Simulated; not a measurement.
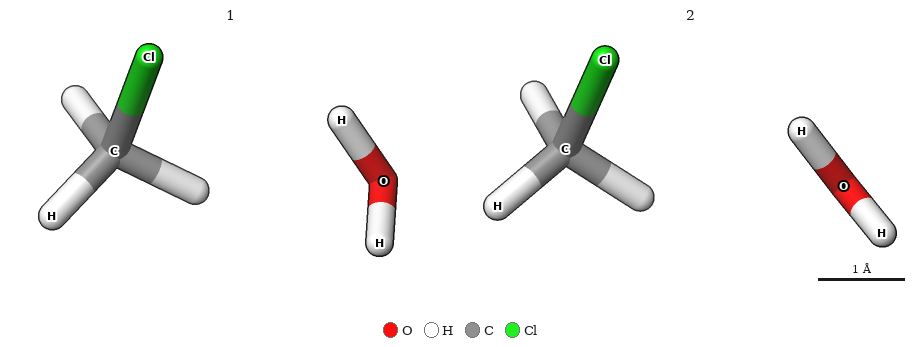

Two geometries of CH₅ClO, drawn at one scale. One is the start of a relaxation, the other its converged end. The picture is a stick view, seen from a free direction.

All numbers below come from an electronic-structure code, RKS PBE0-D4/def2-TZVP. (force threshold 0.005 eV/Å; at most 200 steps)

Which geometry has the lower energy?

Structure 2 is the relaxed one. The atom that moves furthest after the best rigid fit is an H atom (0.52 Å). Largest moves by element: H 0.52 Å, C 0.11 Å, O 0.07 Å, Cl 0.07 Å. Some distances before and after: C–Cl 1.804 → 1.781 Å, C–H 1.106 → 1.088 Å, H–O 0.975 → 0.959 Å. Among the angles between lasting bonds that change: H–O–H 101.6° → 105.1°. After 12 accepted moves (17 points after the start) the energy has fallen by 0.061 eV. Largest force component: 0.76 eV/Å at the start, 0.0039 eV/Å at the end. The line search rejected the trial steps at points 2, 7, 9, 11, 12 of the run. The forces were under the threshold at step 8, but the run went on from there. Cost: 8 s on 4 threads of AMD EPYC 9R45 96-Core, on a shared host.

Limits of the set-up: the start holds two separate molecules, 2.2 Å apart at their closest, whose relative position is a soft coordinate.
